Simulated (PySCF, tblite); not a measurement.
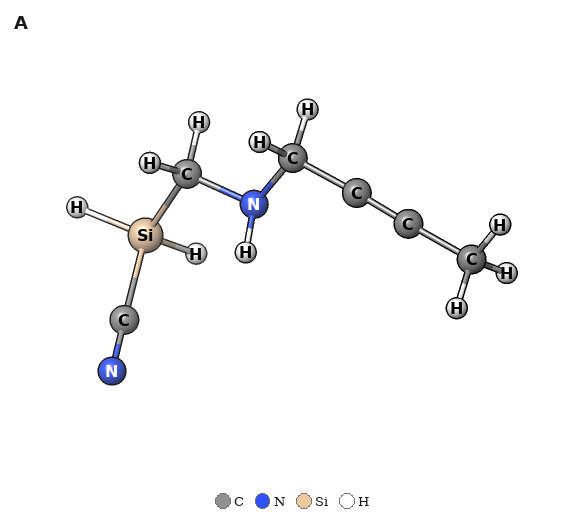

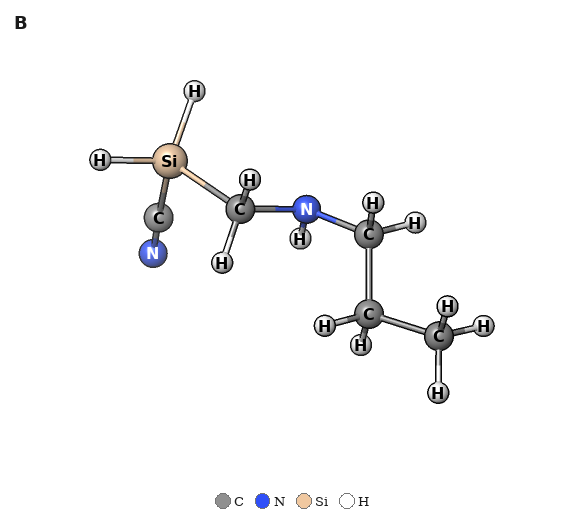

Two related species, optimised with GFN2-xTB; properties computed with PySCF 2.14.0. Both: charge 0, singlet.

Question: What are A and B?

Answer: A is C6H10N2Si (CC#CCNC[SiH2]C#N), B is C5H12N2Si (CCCNC[SiH2]C#N).

Compare them. With PBE0/pcSseg-1: dipole moment (D), HOMO–LUMO gap (eV), HOMO energy (Kohn–Sham orbital) (eV), shielding of Si (ppm), Hirshfeld charge of Si (e), IAO charge of Si (e). With GFN2-xTB: mean Si–C length (Å), mean Si–H length (Å).

| quantity | A | B |
| --- | --- | --- |
| dipole moment (D) | 3.46 | 3.80 |
| HOMO–LUMO gap (eV) | 6.44 | 6.26 |
| HOMO energy (Kohn–Sham orbital) (eV) | −6.86 | −6.60 |
| shielding of Si (ppm) | 417.1 | 417.0 |
| Hirshfeld charge of Si (e) | 0.39 | 0.39 |
| IAO charge of Si (e) | 0.77 | 0.77 |
| mean Si–C length (Å) | 1.888 | 1.888 |
| mean Si–H length (Å) | 1.463 | 1.463 |

Each is one conformer, and GFN2-xTB frequency runs at these geometries show minima.

The geometry is semi-empirical. Around Si such bond lengths and angles can be off by a tenth of an ångström or more and by several degrees, and values that hang on the shape move with them.

Wall times with 19 to 20 atoms in the input: PBE0/pcSseg-1 NMR shielding in PySCF (2 runs), 38 to 54 s each. They ran on one thread of Arm Neoverse V1. Each time covers all that its run computed. The hosts were shared with other jobs, which can slow a run.
